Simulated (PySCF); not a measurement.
## C$_{4}$H$_{9}$P: NMR shielding calculation

System: C$_{4}$H$_{9}$P.
Method: GIAO PBE0/6-31G NMR shielding, non-relativistic, gas phase (PySCF 2.14.0).

Some settings of this run were made unusual or wrong on purpose. The geometry comes from this level: GFN2-xTB.

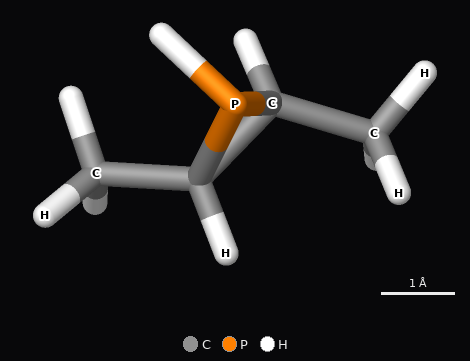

**Figure 1.** The structure (stick view, seen at a tilt).

Input
```
{"job": {"kind": "nmr", "xc": "PBE0", "basis": "6-31G", "pop": false, "scf": {"aux": "cc-pvdz-ri", "max_cycle": 65}}, "charge": 0, "multiplicity": 1}
C     -1.979476    -0.382566     0.135478
C     -0.635520     0.270147     0.342616
P     -0.115290     1.632445    -0.819285
C      0.508163    -0.098521    -0.555324
C      1.877034    -0.360513     0.018035
H     -2.766605     0.199422     0.611013
H     -2.206113    -0.463804    -0.926184
H     -1.982318    -1.383898     0.566868
H     -0.385768     0.434664     1.386622
H      0.772095     2.216048     0.094739
H      0.245493    -0.768127    -1.371097
H      2.646371    -0.238264    -0.742571
H      1.930659    -1.380786     0.398693
H      2.090598     0.323280     0.838231
```

The first line tells a small driver script what to run in PySCF; the rest is the geometry in Å.

Run as:
```bash
OMP_NUM_THREADS=1 python <driver script> task.json out
```

The program's output
```
final grid: 105112 points
cycle   1  E = -498.7545531012  dE =  5.161e-01  |g| = 3.196e-01  |ddm| = 3.428e+00
cycle   2  E = -498.7510891025  dE =  3.464e-03  |g| = 3.417e-01  |ddm| = 7.287e-01
cycle   3  E = -498.7832868688  dE = -3.220e-02  |g| = 4.964e-02  |ddm| = 4.566e-01
cycle   4  E = -498.7840344998  dE = -7.476e-04  |g| = 1.640e-02  |ddm| = 1.147e-01
cycle   5  E = -498.7841107250  dE = -7.623e-05  |g| = 2.596e-03  |ddm| = 1.867e-02
cycle   6  E = -498.7841129023  dE = -2.177e-06  |g| = 6.425e-04  |ddm| = 5.729e-03
cycle   7  E = -498.7841130432  dE = -1.409e-07  |g| = 7.685e-05  |ddm| = 1.662e-03
cycle   8  E = -498.7841130450  dE = -1.828e-09  |g| = 3.477e-05  |ddm| = 2.085e-04
cycle   9  E = -498.7841130453  dE = -3.156e-10  |g| = 8.658e-06  |ddm| = 5.471e-05
converged SCF energy = -498.7841130453

GIAO shielding tensors (ppm)
atom      isotropic    diamagn.    paramagn.     s11        s22        s33       span
  0 C      180.015     244.780     -64.765    166.317    171.898    201.829     35.512
  1 C      179.035     252.345     -73.310    152.762    175.570    208.773     56.011
  2 P      635.228     965.338    -330.111    445.645    541.255    918.783    473.137
  3 C      178.228     252.030     -73.802    152.190    174.043    208.452     56.262
  4 C      176.240     245.428     -69.188    154.130    172.371    202.220     48.090
  5 H       31.274      29.176       2.098     26.318     28.531     38.973     12.655
  6 H       32.440      29.691       2.749     27.372     30.702     39.245     11.873
  7 H       31.115      29.602       1.513     25.643     28.769     38.934     13.291
  8 H       31.150      32.357      -1.208     24.404     29.922     39.123     14.719
  9 H       33.138      31.965       1.173     25.863     29.451     44.101     18.237
 10 H       31.587      31.832      -0.246     25.284     29.904     39.572     14.289
 11 H       31.037      29.499       1.538     26.275     28.298     38.538     12.263
 12 H       30.719      29.854       0.864     25.324     28.116     38.716     13.392
 13 H       32.456      30.644       1.812     27.540     30.847     38.979     11.439
```

Outcome

- outcome: converged
- total energy: −498.784113 hartree
- HOMO: −6.96 eV
- LUMO: 0.99 eV
- dipole moment: 1.92 D
- isotropic shielding, C: 176.2 to 180.0 ppm
- isotropic shielding, P: 635.2 ppm
- isotropic shielding, H: 30.7 to 33.1 ppm
- hardware: 1 CPU thread, shared host
- wall time: 4.3 s
- peak memory: 0.42 GiB

Some settings of this run were drawn to be unusual or wrong. It converged; results that depend on the unusual settings are not reference values.

Hardware used: one thread of Intel Xeon at 2.6 GHz. The machine was shared with other jobs.
